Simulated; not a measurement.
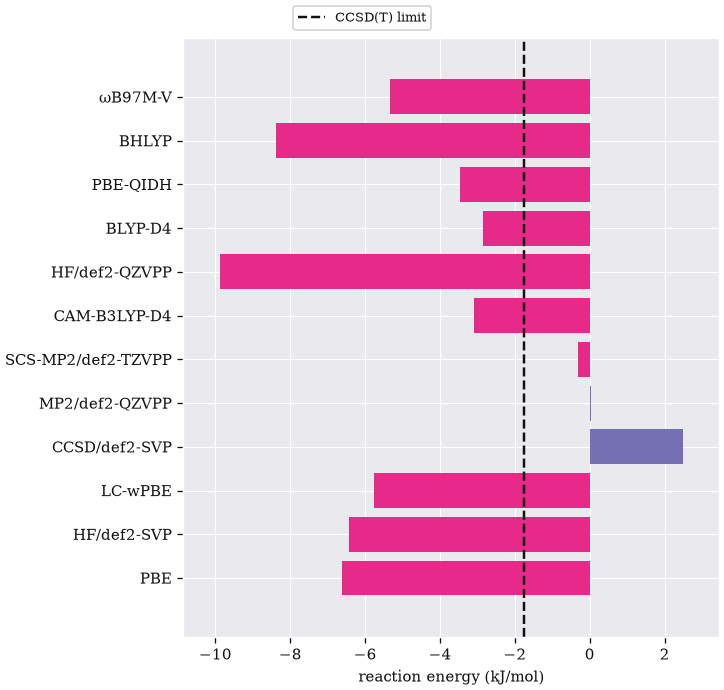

Electronic reaction energy of CH₈AsBSi ([SiH3]CB[AsH2]) + SiH₄ ([SiH4]) → SiAsH₅ ([SiH3][AsH2]) + CH₇BSi (BC[SiH3]) (SMILES in brackets) at several levels (functionals in def2-TZVPP unless a basis is named), isolated molecules at PBE0-D4 triple-zeta geometries, minima by their frequencies, no zero-point or thermal terms. The line is frozen-core CCSD(T) at the basis limit (MP2 extrapolated from triple and quadruple zeta, plus CCSD(T) less MP2 in a smaller set). PBE-QIDH holds a correlation term that converges slowly with the basis, so part of the distance to the limit is basis error. No dispersion term is added to BHLYP, PBE-QIDH, LC-wPBE and PBE. The distance of SCS-MP2/def2-TZVPP, MP2/def2-QZVPP, CCSD/def2-SVP and HF/def2-SVP to the limit includes basis error.

### Which level comes closest to the line (CCSD(T) limit), and which misses most?

Closest BLYP-D4 (−2.9 kJ/mol), against −1.7 kJ/mol; farthest HF/def2-QZVPP (−9.9 kJ/mol).

### Give the values.

| level | kJ/mol | less CCSD(T) limit |
| --- | --- | --- |
| ωB97M-V | −5.3 | −3.6 |
| BHLYP | −8.4 | −6.6 |
| PBE-QIDH | −3.5 | −1.7 |
| BLYP-D4 | −2.9 | −1.1 |
| HF/def2-QZVPP | −9.9 | −8.1 |
| CAM-B3LYP-D4 | −3.1 | −1.3 |
| SCS-MP2/def2-TZVPP | −0.3 | 1.4 |
| MP2/def2-QZVPP | 0.0 | 1.8 |
| CCSD/def2-SVP | 2.5 | 4.2 |
| LC-wPBE | −5.8 | −4.0 |
| HF/def2-SVP | −6.4 | −4.7 |
| PBE | −6.6 | −4.9 |
| CCSD(T) limit | −1.7 | 0.0 |

Known limits of this run: no scalar relativity up to krypton; outer-core shells are correlated without core-valence functions, which makes the correlated values less sure; one conformer of each flexible molecule.
